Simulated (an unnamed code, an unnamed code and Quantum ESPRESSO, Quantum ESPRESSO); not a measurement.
**Computing U for Co in LiCoSe2 in the alpha-NaFeO2 structure**

Aim: a Hubbard U for Co in LiCoSe2 in the alpha-NaFeO2 structure from linear response.

Calculated with the unnamed code and Quantum ESPRESSO 7.5; functionals named at each step; plane waves, U on orthogonalised atomic orbitals unless named otherwise, collinear spin, no spin–orbit coupling.

## 1. Set-up

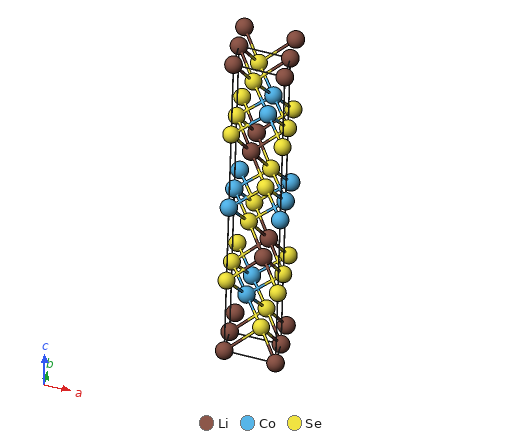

The starting structure, seen slightly off an axis (lithium brown, cobalt blue, selenium yellow). 1×2×1 cells are drawn. This picture shows the conventional cell, with its axes. Bonds to atoms that aren't drawn are left out. Some periodic images of atoms are drawn too.

Coordinates:

```cif
data_structure
_symmetry_space_group_name_H-M 'R-3m:H'
_symmetry_Int_Tables_number 166
_cell_length_a 3.7148
_cell_length_b 3.7148
_cell_length_c 17.8012
_cell_angle_alpha 90.000
_cell_angle_beta 90.000
_cell_angle_gamma 120.000
_cell_volume 212.74
loop_
_atom_site_label
_atom_site_type_symbol
_atom_site_symmetry_multiplicity
_atom_site_Wyckoff_symbol
_atom_site_fract_x
_atom_site_fract_y
_atom_site_fract_z
_atom_site_occupancy
Li1 Li 3 a 0.00000 0.00000 0.00000 1
Co1 Co 3 b 0.66667 0.33333 0.83333 1
Se1 Se 6 c 0.33333 0.66667 0.91134 1
```

This cell was built for the study (alpha-NaFeO2 prototype, lattice guessed from radii), not taken from an experiment; the compound need not form in this structure.

The cell was relaxed beforehand in the unnamed code under PBE with U = 3.15 eV on Co d, ortho-atomic projectors, D3(BJ) dispersion, from parallel moments.

## 2. Choosing the state

The response depends on the magnetic state, so a state is chosen first, with a typed U.

One start converged, under PBE with U = 3.32 eV on Co d, ortho-atomic projectors, Quantum ESPRESSO with GBRV potentials.

pw.in reads:

```
&control
  calculation = 'scf'
  prefix = 'pw'
  outdir = './tmp/'
  pseudo_dir = './pseudo/'
  verbosity = 'low'
/
&system
  ibrav = 0
  nat = 4
  ntyp = 3
  ecutwfc = 45
  ecutrho = 360
  nbnd = 26
  occupations = 'smearing'
  smearing = 'fd'
  degauss = 0.00367493
  nspin = 2
  starting_magnetization(1) = 0.1765
/
&electrons
  conv_thr = 1.0e-08
  electron_maxstep = 120
  mixing_beta = 0.3
  mixing_mode = 'plain'
/
ATOMIC_SPECIES
  Co 58.9332 Co.upf
  Li 6.9400 Li.upf
  Se 78.9710 Se.upf
CELL_PARAMETERS angstrom
  1.85740286 1.07237204 5.93373614
  -1.85740286 1.07237204 5.93373614
  0.00000000 -2.14474409 5.93373614
ATOMIC_POSITIONS crystal
  Co 0.50000000 0.50000000 0.50000000
  Li 0.00000000 0.00000000 0.00000000
  Se 0.24467290 0.24467290 0.24467290
  Se 0.75532710 0.75532710 0.75532710
K_POINTS automatic
  8 8 8 0 0 0
HUBBARD {ortho-atomic}
U Co-3d 3.32
```

Run with:

```sh
OMP_NUM_THREADS=1 mpirun -n 8 pw.x -nk 8 -in pw.in > pw.out
```

The log of the run:

```text
Program PWSCF v.7.5 starts
[...]
unit-cell volume          =     478.5504 (a.u.)^3
     number of atoms/cell      =            4
[...]
number of electrons       =        32.00
     number of Kohn-Sham states=           26
     kinetic-energy cutoff     =      45.0000  Ry
     charge density cutoff     =     360.0000  Ry
     scf convergence threshold =      1.0E-08
[...]
Exchange-correlation= SLA  PW   PBE  PBE
[...]
Hubbard projectors: ortho-atomic
     Hubbard parameters of DFT+U (Dudarev formulation) in eV:
[...]
atomic species   magnetization
[...]
12 Sym. Ops., with inversion, found
[...]
number of k points=    65  Fermi-Dirac smearing, width (Ry)=  0.0037
[...]
Number of occupied Hubbard levels =    7.0000
     Atomic wfc used for Hubbard projectors are orthogonalized
[...]
iteration #  1     ecut=    45.00 Ry     beta= 0.30
[...]
Number of occupied Hubbard levels =    3.5031
     total energy              =    -393.48001099 Ry
     estimated scf accuracy    <      18.38484441 Ry
     total magnetization       =     3.36 Bohr mag/cell
     absolute magnetization    =     3.38 Bohr mag/cell
     iteration #  2     ecut=    45.00 Ry     beta= 0.30
[...]
total energy              =    -399.09337686 Ry
     estimated scf accuracy    <      21.97100414 Ry
     total magnetization       =     0.19 Bohr mag/cell
[...]
atom   3 (R=0.167)  charge=  3.8527  magn= -0.2353
     atom   4 (R=0.167)  charge=  3.8527  magn= -0.2353
     End of self-consistent calculation
     =================== HUBBARD OCCUPATIONS ===================
     ------------------------ ATOM    1 ------------------------
     Tr[ns(  1)] (up, down, total) =   4.64722  3.01826  7.66548
     Atomic magnetic moment for atom   1 =   1.62896
     SPIN  1
     eigenvalues:
       0.848  0.848  0.982  0.982  0.986
     eigenvectors (columns):
      -0.000 -0.000 -0.000  0.000 -1.000
       0.719  0.368  0.394  0.438  0.000
[...]
occupation matrix ns (before diag.):
[...]
SPIN  2
     eigenvalues:
[...]
eigenvectors (columns):
[...]
occupation matrix ns (before diag.):
[...]
-0.000  0.000  0.377  0.666  0.000
      -0.000  0.377 -0.000  0.000  0.666
     Number of occupied Hubbard levels =    7.6655
     Number of k-points >= 100: set verbosity='high' to print the bands.
     the Fermi energy is     7.0478 ev
!    total energy              =    -400.15734941 Ry
     estimated scf accuracy    <          2.4E-09 Ry
     smearing contrib. (-TS)   =      -0.00193094 Ry
     internal energy E=F+TS    =    -400.15541847 Ry
     The total energy is F=E-TS. E is the sum of the following terms:
     one-electron contribution =    -295.50725295 Ry
     hartree contribution      =     158.59568189 Ry
     xc contribution           =     -95.52256079 Ry
     ewald contribution        =    -167.83203528 Ry
     Hubbard energy            =       0.11074866 Ry
     total magnetization       =     0.92 Bohr mag/cell
     absolute magnetization    =     2.34 Bohr mag/cell
     convergence has been achieved in  29 iterations
=------------------------------------------------------------------------------=
   JOB DONE.
=------------------------------------------------------------------------------=
```

The job ended after 2.2 min (8 MPI ranks of Arm Neoverse V2, shared host; peak memory 1.7 GiB).

Spin moment in the sphere by atom:

```tsv
atom	spin moment in the sphere (μB)
Li1	0.00
Co2	1.61
Se3	-0.24
Se4	-0.24
```

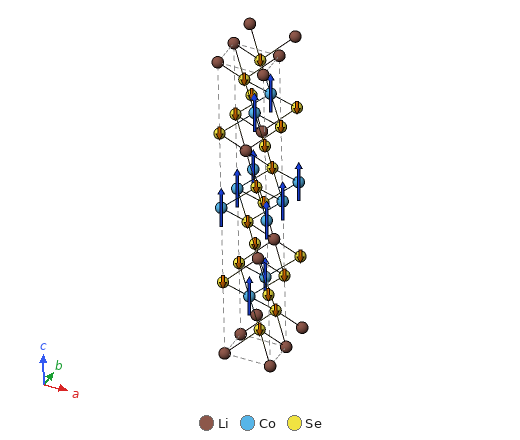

Spin moment in the sphere as arrows, the longest 1.61 μB. Up and down stand for the sign. Arrows give size and sign along the axis of quantisation, drawn up and down the page. Each arrow also spans its atom, so small moments look longer than they are. The two directions have two colours. Bonds to atoms that aren't drawn are left out. 1×2×1 conventional cells are drawn. Some periodic images of atoms are drawn too.

## 3. Reference state for the response (PBE, q = 0 alone, QE, GBRV)

The response needs a tightly converged ground state with the Hubbard machinery on and a vanishing or chosen U.

The potential files are GBRV's for PBE; pw.x takes the functional from them. The tables below number the atoms in the order of the source structure, while pw.in lists the atoms with a U first.

Changes to pw.in since step 2:

```diff
@@ -14,2 +14,3 @@
   nbnd = 26
+  force_symmorphic = .true.
   occupations = 'smearing'
@@ -18,6 +19,6 @@
   nspin = 2
-  starting_magnetization(1) = 0.1765
+  starting_magnetization(1) = 0.1059
 /
 &electrons
-  conv_thr = 1.0e-08
+  conv_thr = 1.0e-11
   electron_maxstep = 120
@@ -40,4 +41,4 @@
 K_POINTS automatic
-  8 8 8 0 0 0
+  5 5 5 0 0 0
 HUBBARD {ortho-atomic}
-U Co-3d 3.32
+U Co-3d 1e-08
```

The log of the run:

```text
[banner, memory and clock lines left out]
Program PWSCF v.7.5 starts
[...]
unit-cell volume          =     478.5504 (a.u.)^3
     number of atoms/cell      =            4
[...]
number of electrons       =        32.00
     number of Kohn-Sham states=           26
     kinetic-energy cutoff     =      45.0000  Ry
     charge density cutoff     =     360.0000  Ry
     scf convergence threshold =      1.0E-11
[...]
Exchange-correlation= SLA  PW   PBE  PBE
[...]
Hubbard projectors: ortho-atomic
     Hubbard parameters of DFT+U (Dudarev formulation) in eV:
[...]
atomic species   magnetization
[...]
12 Sym. Ops., with inversion, found
[...]
number of k points=    19  Fermi-Dirac smearing, width (Ry)=  0.0037
[...]
Number of occupied Hubbard levels =    7.0000
     Atomic wfc used for Hubbard projectors are orthogonalized
[...]
iteration #  1     ecut=    45.00 Ry     beta= 0.30
[...]
Number of occupied Hubbard levels =    1.8866
     total energy              =    -388.21476577 Ry
     estimated scf accuracy    <      29.88809789 Ry
     total magnetization       =     0.78 Bohr mag/cell
     absolute magnetization    =     0.82 Bohr mag/cell
     iteration #  2     ecut=    45.00 Ry     beta= 0.30
[...]
total energy              =    -400.16783498 Ry
     estimated scf accuracy    <      31.80350072 Ry
[...]
k = 0.0000-0.3922 0.0709 (  2452 PWs)   bands (ev):
[...]
k = 0.0000-0.7845 0.1418 (  2450 PWs)   bands (ev):
[...]
k =-0.3397 0.9806-0.0709 (  2424 PWs)   bands (ev):
[...]
k =-0.6794-0.3922 0.2836 (  2438 PWs)   bands (ev):
[...]
k = 0.0000-0.3922 0.2836 (  2442 PWs)   bands (ev):
[...]
k =-0.3397-0.1961 0.3544 (  2453 PWs)   bands (ev):
[...]
k =-0.3397 1.3728 0.0709 (  2440 PWs)   bands (ev):
[...]
k =-0.3397 0.9806 0.1418 (  2425 PWs)   bands (ev):
[...]
k = 1.0191 0.5884-0.2127 (  2437 PWs)   bands (ev):
[...]
k = 0.0000 0.0000 0.4253 (  2433 PWs)   bands (ev):
[...]
15.9085  17.4895
          k = 0.0000 1.5690 0.1418 (  2453 PWs)   bands (ev):
[...]
3.7398   4.7468   4.8350   5.7092   5.8331   6.3390   6.9224   7.1406
     7.7857   8.7005  12.7079  13.3454  14.3045  14.6509  15.0967  15.5139
    16.0393  17.2172
     the Fermi energy is     7.3918 ev
!    total energy              =    -400.30599088 Ry
     estimated scf accuracy    <          9.5E-12 Ry
     smearing contrib. (-TS)   =      -0.00028238 Ry
     internal energy E=F+TS    =    -400.30570850 Ry
     The total energy is F=E-TS. E is the sum of the following terms:
     one-electron contribution =    -295.50974234 Ry
     hartree contribution      =     158.44698719 Ry
     xc contribution           =     -95.41091807 Ry
     ewald contribution        =    -167.83203528 Ry
     Hubbard energy            =       0.00000000 Ry
     total magnetization       =    -0.00 Bohr mag/cell
     absolute magnetization    =     0.00 Bohr mag/cell
     convergence has been achieved in  24 iterations
```

The job ended after 46 s (8 MPI ranks; peak memory 1.5 GiB).

Numbers from this step:

| Item | Value |
| --- | --- |
| magnetization | 0 μB |
| final state | non-magnetic |
| largest moment | 0 μB |

The largest moment is 0.00 μB here against 1.61 μB in the state chosen above, so the response is measured on a state that differs from it.

## 4. Reference state for the response, fixed occupations (PBE, q = 0 alone, QE, GBRV)

hp.x divides by the density of states at the Fermi energy when occupations are smeared, so a state with whole occupations is run again with fixed ones.

Changes to pw.in since step 3:

```diff
@@ -15,7 +15,5 @@
   force_symmorphic = .true.
-  occupations = 'smearing'
-  smearing = 'fd'
-  degauss = 0.00367493
+  occupations = 'fixed'
+  tot_magnetization = 0
   nspin = 2
-  starting_magnetization(1) = 0.1059
 /
@@ -26,2 +24,4 @@
   mixing_mode = 'plain'
+  startingpot = 'file'
+  startingwfc = 'file'
 /
```

The log of the run:

```text
[banner, memory and clock lines left out]
Program PWSCF v.7.5 starts
[...]
unit-cell volume          =     478.5504 (a.u.)^3
     number of atoms/cell      =            4
[...]
number of electrons       =        32.00 (up:  16.00, down:  16.00)
     number of Kohn-Sham states=           26
     kinetic-energy cutoff     =      45.0000  Ry
     charge density cutoff     =     360.0000  Ry
     scf convergence threshold =      1.0E-11
[...]
Exchange-correlation= SLA  PW   PBE  PBE
[...]
Hubbard projectors: ortho-atomic
     Hubbard parameters of DFT+U (Dudarev formulation) in eV:
[...]
atomic species   magnetization
[...]
12 Sym. Ops., with inversion, found
[...]
number of k points=    19
[...]
Number of occupied Hubbard levels =    7.7355
     Atomic wfc used for Hubbard projectors are orthogonalized
[...]
iteration #  1     ecut=    45.00 Ry     beta= 0.30
[...]
Number of occupied Hubbard levels =    7.7327
[...]
total energy              =    -400.30591715 Ry
     estimated scf accuracy    <       0.00000700 Ry
     total magnetization       =     0.00 Bohr mag/cell
     absolute magnetization    =     0.00 Bohr mag/cell
     iteration #  2     ecut=    45.00 Ry     beta= 0.30
[...]
total energy              =    -400.30591606 Ry
     estimated scf accuracy    <       0.00004915 Ry
     total magnetization       =     0.00 Bohr mag/cell
[...]
k = 1.0191 0.5884-0.2127 (  2437 PWs)   bands (ev):
[...]
------ SPIN DOWN ----------
[...]
k = 0.0000-0.3922 0.0709 (  2452 PWs)   bands (ev):
[...]
k = 0.0000-0.7845 0.1418 (  2450 PWs)   bands (ev):
[...]
k =-0.3397 0.9806-0.0709 (  2424 PWs)   bands (ev):
[...]
k =-0.6794-0.3922 0.2836 (  2438 PWs)   bands (ev):
[...]
k = 0.0000-0.3922 0.2836 (  2442 PWs)   bands (ev):
[...]
k =-0.3397-0.1961 0.3544 (  2453 PWs)   bands (ev):
[...]
k =-0.3397 1.3728 0.0709 (  2440 PWs)   bands (ev):
[...]
k =-0.3397 0.9806 0.1418 (  2425 PWs)   bands (ev):
[...]
k = 1.0191 0.5884-0.2127 (  2437 PWs)   bands (ev):
[...]
k = 0.0000 0.0000 0.4253 (  2433 PWs)   bands (ev):
[...]
15.9097  17.4901
          k = 0.0000 1.5690 0.1418 (  2453 PWs)   bands (ev):
[...]
3.7405   4.7461   4.8348   5.7085   5.8341   6.3366   6.9210   7.1387
     7.7842   8.6996  12.7079  13.3454  14.3050  14.6509  15.0970  15.5143
    16.0398  17.2172
     highest occupied, lowest unoccupied level (ev):     7.3366    7.5165
!    total energy              =    -400.30591953 Ry
     estimated scf accuracy    <          3.6E-12 Ry
     The total energy is the sum of the following terms:
     one-electron contribution =    -295.50692089 Ry
     hartree contribution      =     158.44418665 Ry
     xc contribution           =     -95.41115001 Ry
     ewald contribution        =    -167.83203528 Ry
     Hubbard energy            =       0.00000000 Ry
     total magnetization       =    -0.00 Bohr mag/cell
     absolute magnetization    =     0.00 Bohr mag/cell
     convergence has been achieved in   8 iterations
```

Run time: 16 s. Hardware: 8 MPI ranks; peak memory 1.6 GiB; 2.1 min of CPU time.

Numbers from this step:

| Quantity | Value |
| --- | --- |
| magnetization | 0 μB |
| final state | non-magnetic |
| largest moment | 0 μB |

The largest moment is 0.00 μB here against 1.61 μB in the state chosen above, so the response is measured on a state that differs from it.

## 5. PBE, q = 0 alone, QE, GBRV

The cheapest recipe shifts the site in the one cell. hp.x does this by perturbation theory on a saved ground state with a vanishing U.

hp.in reads:

```
&inputhp
  prefix = 'pw'
  outdir = './tmp/'
  nq1 = 1, nq2 = 1, nq3 = 1
  conv_thr_chi = 1.0e-06
  iverbosity = 2
/
```

Run with:

```sh
OMP_NUM_THREADS=1 mpirun -n 8 hp.x -nk 8 -in hp.in > hp.out
```

The log of the run:

```text
[banner, memory and clock lines left out]
Program HP v.7.5 starts
[...]
Calculation of Hubbard parameters using the HP code based on DFPT
[...]
Exchange-correlation= PBE
[...]
unit-cell volume          =      478.5504 (a.u.)^3
     number of atoms/cell      =             4
[...]
Input Hubbard parameters (in eV):
[...]
The grid of q-points ( 1, 1, 1)  (  1 q-points ) :
[...]
Calculation for q #   1 = (   0.0000000   0.0000000   0.0000000 )
[...]
G cutoff = 1296.3534  (  55117 G-vectors)     FFT grid: ( 75, 75, 75)
     G cutoff =  648.1767  (  19391 G-vectors)  smooth grid: ( 54, 54, 54)
[...]
Atomic wfc used for the projector on the Hubbard manifold are orthogonalized
[...]
atom #  1   q point #   1   iter #   1
      chi:   1  -0.5787789652
[...]
atom #  1   q point #   1   iter #   2
      chi:   1   1.2436007392   residue:    1.8223797044
[...]
atom #  1   q point #   1   iter #   3
      chi:   1  -0.1101243805   residue:    1.3537251197
[...]
atom #  1   q point #   1   iter #   4
      chi:   1  -0.1172164585   residue:    0.0070920781
[...]
atom #  1   q point #   1   iter #   5
      chi:   1  -0.1133653642   residue:    0.0038510943
[...]
atom #  1   q point #   1   iter #   6
      chi:   1  -0.1107900150   residue:    0.0025753493
[...]
atom #  1   q point #   1   iter #   7
      chi:   1  -0.1117701268   residue:    0.0009801119
[...]
atom #  1   q point #   1   iter #   8
      chi:   1  -0.1117391527   residue:    0.0000309741
[...]
atom #  1   q point #   1   iter #   9
      chi:   1  -0.1117481783   residue:    0.0000090256
[...]
atom #  1   q point #   1   iter #  10
      chi:   1  -0.1117476785   residue:    0.0000004999
[...]
CONVERGENCE HAS BEEN REACHED
[...]
q #   1 =  0.000000000   0.000000000   0.000000000
     Post-processing calculation of Hubbard parameters ...
[...]
```

Elapsed: 98 s, on 8 MPI ranks; peak memory 3 GiB; 13 min of CPU time.

Site by site:

```tsv
site	electrons	χ₀ (1/eV)	χ (1/eV)	U (eV)
Co (site 1 of hp.x)	7.735	-0.5788	-0.1117	7.22
```

For Co the on-site elements alone give 1/χ₀ − 1/χ = 7.22 eV, and the program reports 7.22 eV from the full matrices.

U on Co is 7.22 eV. All images of the site are shifted together here, so the value is not converged.

The response is measured on a state that is non-magnetic.

## 6. SCF at the computed U (PBE+U (7.22 eV, computed), QE, GBRV)

A last run at the computed value shows what it does to the state.

Changes to pw.in since step 4:

```diff
@@ -14,9 +14,10 @@
   nbnd = 26
-  force_symmorphic = .true.
-  occupations = 'fixed'
-  tot_magnetization = 0
+  occupations = 'smearing'
+  smearing = 'fd'
+  degauss = 0.00367493
   nspin = 2
+  starting_magnetization(1) = 0.1059
 /
 &electrons
-  conv_thr = 1.0e-11
+  conv_thr = 1.0e-08
   electron_maxstep = 120
@@ -24,4 +25,2 @@
   mixing_mode = 'plain'
-  startingpot = 'file'
-  startingwfc = 'file'
 /
@@ -43,2 +42,2 @@
 HUBBARD {ortho-atomic}
-U Co-3d 1e-08
+U Co-3d 7.22
```

Run with:

```sh
OMP_NUM_THREADS=1 mpirun -n 8 pw.x -nk 8 -in pw.in > pw.out
```

The log of the run:

```text
[banner, memory and clock lines left out]
Program PWSCF v.7.5 starts
[...]
unit-cell volume          =     478.5504 (a.u.)^3
     number of atoms/cell      =            4
[...]
number of electrons       =        32.00
     number of Kohn-Sham states=           26
     kinetic-energy cutoff     =      45.0000  Ry
     charge density cutoff     =     360.0000  Ry
[...]
The total energy is F=E-TS. E is the sum of the following terms:
     one-electron contribution =    -293.55758272 Ry
     hartree contribution      =     156.69214926 Ry
     xc contribution           =     -95.53620344 Ry
     ewald contribution        =    -167.83203528 Ry
     Hubbard energy            =       0.24833577 Ry
     total magnetization       =     2.94 Bohr mag/cell
     absolute magnetization    =     3.01 Bohr mag/cell
     convergence has been achieved in  31 iterations
[key lines of the parts left out:]
!    total energy              =    -399.98817091 Ry
the Fermi energy is     7.3413 ev
```

Elapsed: 52 s, on 8 MPI ranks; peak memory 1.6 GiB.

This step gave:

```yaml
magnetization: 2.94 μB
final_state: ferromagnetic
largest_moment: 2.644 μB
```

## 7. Reference state for the response (PBE, q-mesh 2×2×2, QE, GBRV)

The response needs a tightly converged ground state with the Hubbard machinery on and a vanishing or chosen U.

Changes to pw.in since step 6:

```diff
@@ -14,2 +14,3 @@
   nbnd = 26
+  force_symmorphic = .true.
   occupations = 'smearing'
@@ -21,3 +22,3 @@
 &electrons
-  conv_thr = 1.0e-08
+  conv_thr = 1.0e-11
   electron_maxstep = 120
@@ -40,4 +41,4 @@
 K_POINTS automatic
-  5 5 5 0 0 0
+  6 6 6 0 0 0
 HUBBARD {ortho-atomic}
-U Co-3d 7.22
+U Co-3d 1e-08
```

The log of the run:

```text
[banner, memory and clock lines left out]
Program PWSCF v.7.5 starts
[...]
unit-cell volume          =     478.5504 (a.u.)^3
     number of atoms/cell      =            4
[...]
number of electrons       =        32.00
     number of Kohn-Sham states=           26
     kinetic-energy cutoff     =      45.0000  Ry
     charge density cutoff     =     360.0000  Ry
[...]
The total energy is F=E-TS. E is the sum of the following terms:
     one-electron contribution =    -295.51826892 Ry
     hartree contribution      =     158.45601752 Ry
     xc contribution           =     -95.41186236 Ry
     ewald contribution        =    -167.83203528 Ry
     Hubbard energy            =       0.00000000 Ry
     total magnetization       =     0.00 Bohr mag/cell
     absolute magnetization    =     0.00 Bohr mag/cell
     convergence has been achieved in  24 iterations
[key lines of the parts left out:]
!    total energy              =    -400.30637107 Ry
the Fermi energy is     7.4215 ev
```

Elapsed: 66 s, on 8 MPI ranks; peak memory 1.6 GiB.

Read from the output:

```
magnetization  : 0 μB
final state    : non-magnetic
largest moment : 0 μB
```

The largest moment is 0.00 μB here against 1.61 μB in the state chosen above, so the response is measured on a state that differs from it.

(Continued in part 2 of 3.)

[Logs and program files are shortened in this print: banners, set-up blocks, solver, clock and traceback lines can be left out without a mark of their own.]

[Logs are printed without paths, hosts, clocks, repeated set-up lines and the standing remarks that a program may print on its own settings, such as how far it seeks lower states.]

[Hosts, paths, dates, database ids (printed as entryN), source tags and the programs' standing remarks are cut or masked in the printed files.]

[Where a cell is said to come from a database of computed structures, the database is the Materials Project.]
